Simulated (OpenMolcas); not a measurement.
**Ni³⁺ with 6 ligands (sulfide): CASSCF and CASPT2 levels and susceptibility**

Which state of Ni³⁺ lies lowest among these ligands, how large is the field, and what χT follows?

Program: OpenMolcas 26.06. Level of theory: state-averaged CASSCF and CASPT2, spin-orbit coupling by RASSI with atomic mean-field integrals. These are calculated values, not measurements, unless marked.

1 further run of the same task is left out (it didn't finish).

### 1 What is computed

```
Species                           : Ni³⁺ (nickel, Z = 28, 25 electrons)
Basis                             : ANO-RCC-VDZP [5s4p2d1f], 142 functions with the ligands
Scalar Hamiltonian                : DKH2, point nucleus
Inactive shells                   : 1s 2s 2p 3s 3p of the metal, and all ligand shells
Active space                      : 7 electrons in 5 orbitals (3d)
Some configurations of this space : 3d7
Orbitals                          : optimised for each spin and parity, averaged over all roots
```

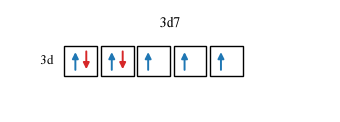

The shells outside the core, filled by Hund's rule for the drawing.

Ni³⁺ is taken with 6 ligands (sulfide) in octahedron coordination (Oh) at 2.46 Å. A charge of +1.5 e stands 2.4 Å behind each ligand. Ligand basis ANO-RCC-VDZP. The distances are assumed, not relaxed.

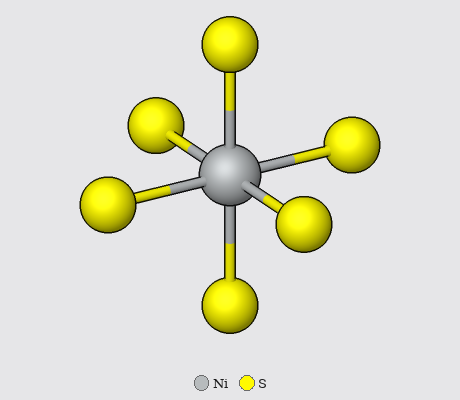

The cluster treated with basis functions (nickel light grey, sulfur yellow); what lies farther out is not drawn.

```xyz
7

Ni    0.0000    0.0000    0.0000
S     2.4600    0.0000    0.0000
S     0.0000    2.4600    0.0000
S    -2.4600    0.0000    0.0000
S     0.0000   -2.4600    0.0000
S     0.0000    0.0000    2.4600
S     0.0000    0.0000   -2.4600
```

The work runs as a chain of OpenMolcas steps in one folder; each step below is one input file. Labels, J, g values, rates, χT and fits are worked out afterwards by a script from the matrices that RASSI stores. The input lists half of the charges; inversion (Group=XYZ) makes the rest.

### 2 Basis and integrals

Contents of a.inp:

```
&GATEWAY
Coord
7

Ni 0.0 0.0 0.0
S 2.460000 0.000000 0.000000
S 0.000000 2.460000 0.000000
S -2.460000 0.000000 0.000000
S 0.000000 -2.460000 0.000000
S 0.000000 0.000000 2.460000
S 0.000000 0.000000 -2.460000
Basis=Ni.ANO-RCC-VDZP,S.ANO-RCC-VDZP
Group=XYZ
NoMove
AngMom=0.0 0.0 0.0
AMFI
RICD
XField
3 Angstrom 0
4.860000 0.000000 0.000000 1.500000
0.000000 4.860000 0.000000 1.500000
0.000000 0.000000 4.860000 1.500000
&SEWARD
```

Run with:

```bash
$ OMP_NUM_THREADS=1 MOLCAS_MEM=2457 MOLCAS_PROJECT=a pymolcas a.inp > a.log
```

The log of the run:

```text
Basis set label: NI.ANO-RCC...5S4P2D1F.

      Electronic valence basis set:
      ------------------
      Associated Effective Charge  28.000000 au
      Associated Actual Charge     28.000000 au
      Nuclear Model: Point charge

      Shell  nPrim  nBasis  Cartesian Spherical Contaminant
         s      21       5        X
         p      15       4        X
         d      10       2                 X
         f       6       1                 X
                  Relativistic Douglas-Kroll-Hess integrals:
                    - DKH order of Hamiltonian: 2
                    - DKH order of Properties : 0
                  Atomic mean-field integrals
```

### 3 Reference wave functions, quartets of even parity, 10 roots

Contents of a.inp:

```
&RASSCF
FileOrb=start.orb
Symmetry=1
Spin=4
nActEl=7 0 0
Inactive=30 33
Ras2=5 0
CIRoot=10 10 1
SDav=10
CIMx=300
Iter=150 100
PrWF=0.3
OrbListing=Nothing
MaxOrb=0
LevShft=1.0
>>> COPY $Project.JobIph JOB001
```

Run with:

```bash
$ OMP_NUM_THREADS=1 MOLCAS_MEM=2457 MOLCAS_PROJECT=a pymolcas a.inp > a.log
```

start.orb holds start orbitals that the driver prepared beforehand, or those of the step before.

The log of the run, shortened:

```text
[...]
      Number of active orbitals                  5
[...]
      Spin quantum number                      1.5
[...]
      Active orbitals                            5   0
[...]
      Number of CSFs                            10
      Number of root(s) required                10
[...]
      Convergence after 25 iterations
[...]
      Natural orbitals and occupation numbers for root  1
      sym 1:   1.149202   1.850798   1.000000   1.850798   1.149202
      Natural orbitals and occupation numbers for root  2
      sym 1:   1.850980   1.850980   1.149020   1.149020   1.000000
      Natural orbitals and occupation numbers for root  3
      sym 1:   1.850970   1.149030   1.149030   1.850970   1.000000
::    RASSCF root number  1 Total energy:  -3915.70449833
::    RASSCF root number  2 Total energy:  -3915.70449833
::    RASSCF root number  3 Total energy:  -3915.70449833
[...]
::    RASSCF root number  7 Total energy:  -3915.66904371
::    RASSCF root number  8 Total energy:  -3915.61422868
::    RASSCF root number  9 Total energy:  -3915.61422868
::    RASSCF root number 10 Total energy:  -3915.61422868
```

### 4 Reference wave functions, doublets of even parity, 40 roots

Contents of a.inp:

```
&RASSCF
FileOrb=start.orb
Symmetry=1
Spin=2
nActEl=7 0 0
Inactive=30 33
Ras2=5 0
CIRoot=40 40 1
SDav=40
CIMx=300
Iter=150 100
PrWF=0.3
OrbListing=Nothing
MaxOrb=0
LevShft=1.0
>>> COPY $Project.JobIph JOB002
```

Run with:

```bash
$ OMP_NUM_THREADS=1 MOLCAS_MEM=2457 MOLCAS_PROJECT=a pymolcas a.inp > a.log
```

The log of the run, shortened:

```text
[...]
      Number of active orbitals                  5
[...]
      Spin quantum number                      0.5
[...]
      Active orbitals                            5   0
[...]
      Number of CSFs                            40
      Number of root(s) required                40
[...]
      Convergence after 19 iterations
[...]
      Natural orbitals and occupation numbers for root  1
      sym 1:   1.944785   1.900636   1.031130   1.914437   0.209012
      Natural orbitals and occupation numbers for root  2
      sym 1:   1.895120   1.939269   0.209012   1.925468   1.031130
      Natural orbitals and occupation numbers for root  3
      sym 1:   0.684651   1.223853   1.574844   1.758320   1.758332
::    RASSCF root number  1 Total energy:  -3915.63193872
::    RASSCF root number  2 Total energy:  -3915.63193872
::    RASSCF root number  3 Total energy:  -3915.62144417
[...]
::    RASSCF root number 27 Total energy:  -3915.57353388
::    RASSCF root number 28 Total energy:  -3915.57353388
::    RASSCF root number 29 Total energy:  -3915.52779297
::    RASSCF root number 30 Total energy:  -3915.52779297
```

### 5 RASSI: spin-orbit coupling between the states

Contents of a.inp:

```
&RASSI
NrOfJobIphs=2 10 40
1 2 3 4 5 6 7 8 9 10
1 2 3 4 5 6 7 8 9 10 11 12 13 14 15 16 17 18 19 20 21 22 23 24 25 26 27
28 29 30 31 32 33 34 35 36 37 38 39 40
IphNames
JOB001
JOB002
EJob
SpinOrbit
DIPRint=1.0
SOCoupling=1000.0
Subsets=2
Property=9
'ANGMOM' 1 'ANGMOM' 2 'ANGMOM' 3 'MLTPL  1' 1 'MLTPL  1' 2 'MLTPL  1' 3
'AMFI' 1 'AMFI' 2 'AMFI' 3
SOProperty=3
'ANGMOM' 1 'ANGMOM' 2 'ANGMOM' 3
```

The log of the run:

```text
SPIN-FREE ENERGIES:
  (Shifted by EMIN (a.u.) =      -3915.7044983308)

 SF State       Relative EMIN(au)   Rel lowest level(eV)    D:o, cm**(-1)

     1             0.0000000000        0.0000000000              0.0000
     2             0.0000000000        0.0000000000              0.0000
     3             0.0000000000        0.0000000000              0.0000
     4             0.0144260445        0.3925526682           3166.1508
     5             0.0144260445        0.3925526682           3166.1508
     6             0.0144260445        0.3925526682           3166.1508
     7             0.0354546247        0.9647694861           7781.3907
    11             0.0725596148        1.9744477047          15924.9947
    12             0.0725596148        1.9744477047          15924.9947
    13             0.0830541629        2.2600189060          18228.2818
    14             0.0830541629        2.2600189060          18228.2818
    15             0.0830541629        2.2600189060          18228.2818
    16             0.0859207507        2.3380227352          18857.4251
    17             0.0859207507        2.3380227352          18857.4251
    18             0.0859207507        2.3380227352          18857.4251
    10             0.0902696491        2.4563622892          19811.8980
     8             0.0902696491        2.4563622892          19811.8980
     9             0.0902696491        2.4563622892          19811.8980
    19             0.0976975595        2.6584860270          21442.1359
    20             0.1033609145        2.8125937672          22685.0986
    21             0.1033609145        2.8125937672          22685.0986
    22             0.1033609145        2.8125937672          22685.0986
    23             0.1092221596        2.9720863717          23971.4932
    24             0.1092221596        2.9720863717          23971.4932
    25             0.1092221596        2.9720863717          23971.4932
    26             0.1137674069        3.0957688500          24969.0597
    27             0.1137674069        3.0957688500          24969.0597
    28             0.1137674069        3.0957688500          24969.0597
    29             0.1214011183        3.3034927205          26644.4657
    30             0.1214011183        3.3034927205          26644.4657
    31             0.1297566712        3.5308588994          28478.2976
    32             0.1297566712        3.5308588994          28478.2976
    33             0.1302638865        3.5446609293          28589.6185
    34             0.1302638865        3.5446609293          28589.6185
    35             0.1302638865        3.5446609293          28589.6185
    36             0.1309644553        3.5637243778          28743.3755
    37             0.1309644553        3.5637243778          28743.3755
    38             0.1309644553        3.5637243778          28743.3755
    39             0.1767053571        4.8083977250          38782.3431
    40             0.1767053571        4.8083977250          38782.3431
Eigenvalues of complex Hamiltonian:
   -----------------------------------
  (Shifted by EMIN (a.u.) =      -3915.7044983308)

 SO State       Relative EMIN(au)   Rel lowest level(eV)    D:o, cm**(-1)

     1            -0.0042870204        0.0000000000              0.0000
     2            -0.0042870204        0.0000000000              0.0000
     3            -0.0023830540        0.0518095660            417.8723
     4            -0.0023830540        0.0518095657            417.8723
     5            -0.0023830540        0.0518095660            417.8723
     6            -0.0023830540        0.0518095657            417.8723
     7             0.0008444257        0.1396337617           1126.2222
     8             0.0008444257        0.1396337622           1126.2222
     9             0.0008444257        0.1396337617           1126.2222
    10             0.0008444257        0.1396337622           1126.2222
    11             0.0020416258        0.1722112358           1388.9773
    12             0.0020416258        0.1722112358           1388.9773
    13             0.0136842661        0.4890236173           3944.2415
    14             0.0136842661        0.4890236173           3944.2415
    15             0.0142556603        0.5045720472           4069.6480
    16             0.0142556603        0.5045720475           4069.6480
    17             0.0142556603        0.5045720475           4069.6480
    18             0.0142556603        0.5045720472           4069.6480
    19             0.0150002198        0.5248325420           4233.0599
    20             0.0150002198        0.5248325420           4233.0599
    21             0.0150002198        0.5248325415           4233.0599
    22             0.0150002198        0.5248325415           4233.0599
    23             0.0158664273        0.5484032499           4423.1705
    24             0.0158664273        0.5484032499           4423.1705
    25             0.0359653294        1.0953222382           8834.3696
    26             0.0359653294        1.0953222382           8834.3696
    27             0.0359653294        1.0953222382           8834.3696
    28             0.0359653294        1.0953222382           8834.3696
    29             0.0719043857        2.0732737786          16722.0808
    30             0.0719043857        2.0732737786          16722.0808
    31             0.0719043857        2.0732737784          16722.0808
    32             0.0719043857        2.0732737784          16722.0808
    33             0.0817890421        2.3422489820          18891.5121
    34             0.0817890421        2.3422489820          18891.5121
    35             0.0817890421        2.3422489832          18891.5121
    36             0.0817890421        2.3422489832          18891.5121
    37             0.0846974510        2.4213908212          19529.8341
    38             0.0846974510        2.4213908212          19529.8341
    39             0.0856918720        2.4484503957          19748.0842
    40             0.0856918720        2.4484503957          19748.0842
    41             0.0856918720        2.4484503946          19748.0842
Weights of the five most important spin-orbit-free states for each spin-orbit state.

 SO State  Total energy (au)           Spin-free states, spin, and weights
 -------------------------------------------------------------------------------------------------------
    1        -0.004287       1 1.5  0.3294    3 1.5  0.3294    2 1.5  0.3294    6 1.5  0.0033    4 1.5  0.0033
    2        -0.004287       1 1.5  0.3294    3 1.5  0.3294    2 1.5  0.3294    6 1.5  0.0033    4 1.5  0.0033
    3        -0.002383       2 1.5  0.5162    3 1.5  0.2763    1 1.5  0.1640    5 1.5  0.0175    4 1.5  0.0130
    4        -0.002383       1 1.5  0.4825    3 1.5  0.3478    2 1.5  0.1261    6 1.5  0.0169    4 1.5  0.0143
    5        -0.002383       2 1.5  0.5121    3 1.5  0.2895    1 1.5  0.1549    5 1.5  0.0174    4 1.5  0.0133
    6        -0.002383       1 1.5  0.4739    3 1.5  0.3617    2 1.5  0.1209    6 1.5  0.0167    4 1.5  0.0146
    7         0.000844       2 1.5  0.4724    3 1.5  0.2872    1 1.5  0.1524    6 1.5  0.0417    4 1.5  0.0297
    8         0.000844       1 1.5  0.4556    3 1.5  0.3208    2 1.5  0.1356    5 1.5  0.0432    4 1.5  0.0267
    9         0.000844       2 1.5  0.4725    3 1.5  0.2871    1 1.5  0.1525    6 1.5  0.0417    4 1.5  0.0297
   10         0.000844       1 1.5  0.4556    3 1.5  0.3209    2 1.5  0.1356    5 1.5  0.0432    4 1.5  0.0267
   11         0.002042       1 1.5  0.3280    3 1.5  0.3280    2 1.5  0.3280    6 1.5  0.0051    4 1.5  0.0051
   12         0.002042       1 1.5  0.3280    3 1.5  0.3280    2 1.5  0.3280    6 1.5  0.0051    4 1.5  0.0051
```

These steps: 32 s of run time, 1 thread of Arm Neoverse V2, shared host.

States without spin-orbit coupling:

| state | degeneracy | E (cm-1) |
| --- | --- | --- |
| 4T1 | 3 | 0 |
| 4T2 | 3 | 3166 |
| 4A2 | 1 | 7781 |
| 2E | 2 | 15925 |
| 2T2 | 3 | 18228 |
| 2T1 | 3 | 18857 |
| 4T1 | 3 | 19812 |
| 2A1 | 1 | 21442 |
| 2T1 | 3 | 22685 |
| 2T2 | 3 | 23971 |
| 2T1 | 3 | 24969 |
| 2E | 2 | 26644 |
| 2E | 2 | 28478 |
| 2T1 | 3 | 28590 |
| 2T2 | 3 | 28743 |
| 2T2 | 3 | 38782 |
| 2T1 | 3 | 38910 |
| 2A2 | 1 | 40343 |
| 2T2 | 3 | 57943 |
| 2E | 2 | 59056 |

With spin-orbit coupling:

| E (cm-1) | Degeneracy | Label | 2S+1 | g |
| --- | --- | --- | --- | --- |
| 0.0 | 2 | Γ6 | 4 | 4.57 4.57 4.57 |
| 417.9 | 4 | Γ8 | 4 |  |
| 1126 | 4 | Γ8 | 4 |  |
| 1389 | 2 | Γ7 | 4 | 0.55 0.55 0.55 |
| 3944 | 2 | Γ6 | 4 | 2.65 2.65 2.65 |
| 4070 | 4 | Γ8 | 4 |  |
| 4233 | 4 | Γ8 | 4 |  |
| 4423 | 2 | Γ7 | 4 | 2.47 2.47 2.47 |
| 8834 | 4 | Γ8 | 4 |  |
| 16722 | 4 | Γ8 | 2 |  |
| 18892 | 4 | Γ8 | 2 |  |
| 19530 | 2 | Γ7 | 2 | 1.17 1.17 1.17 |
| 19748 | 4 | Γ8 | 2 |  |
| 20077 | 2 | Γ6 | 2 | 0.54 0.54 0.54 |
| 20381 | 4 | Γ8 | 4 |  |
| 20388 | 2 | Γ7 | 4 | 2.42 2.42 2.42 |
| 20580 | 4 | Γ8 | 4 |  |
| 21161 | 2 | Γ6 | 4 | 2.64 2.64 2.64 |
| 22237 | 2 | Γ6 | 2 | 1.83 1.83 1.83 |
| 23569 | 4 | Γ8 | 2 |  |
| 24251 | 2 | Γ6 | 2 | 1.12 1.12 1.12 |
| 24688 | 2 | Γ7 | 2 | 2.20 2.20 2.20 |
| 25296 | 4 | Γ8 | 2 |  |
| 25810 | 2 | Γ6 | 2 | 2.55 2.55 2.55 |

Principal g values are given for doublets only; a zero marks a field direction without first-order Zeeman splitting.

Powder χT (cm³ K/mol): 1.98 at 2 K, 2.01 at 5 K, 2.05 at 10 K, 2.14 at 20 K, 2.40 at 50 K, 2.84 at 100 K, 3.20 at 150 K, 3.46 at 200 K, 3.62 at 250 K, 3.73 at 300 K.

A ligand-field fit to the states below 45000 cm-1 gives 10Dq = 4332 cm-1, B = 984 cm-1 and C = 4226 cm-1 (C/B = 4.29), with a deviation of 633 cm-1.

The orbitals of the open shell are 84 to 93 % metal; the Mulliken charge of the metal is +1.44 e.

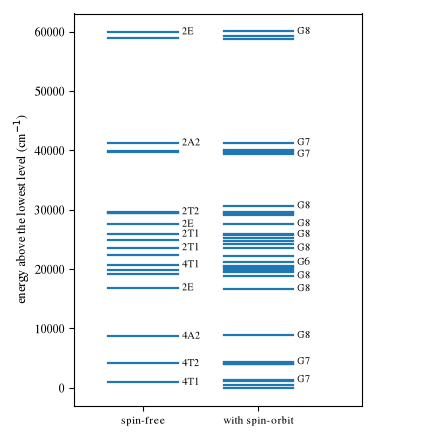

The states in the field without (left) and with (right) spin-orbit coupling.

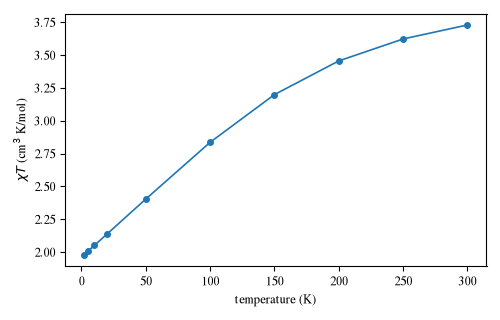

χT against temperature.

(Part 1 of 2 ends here.)
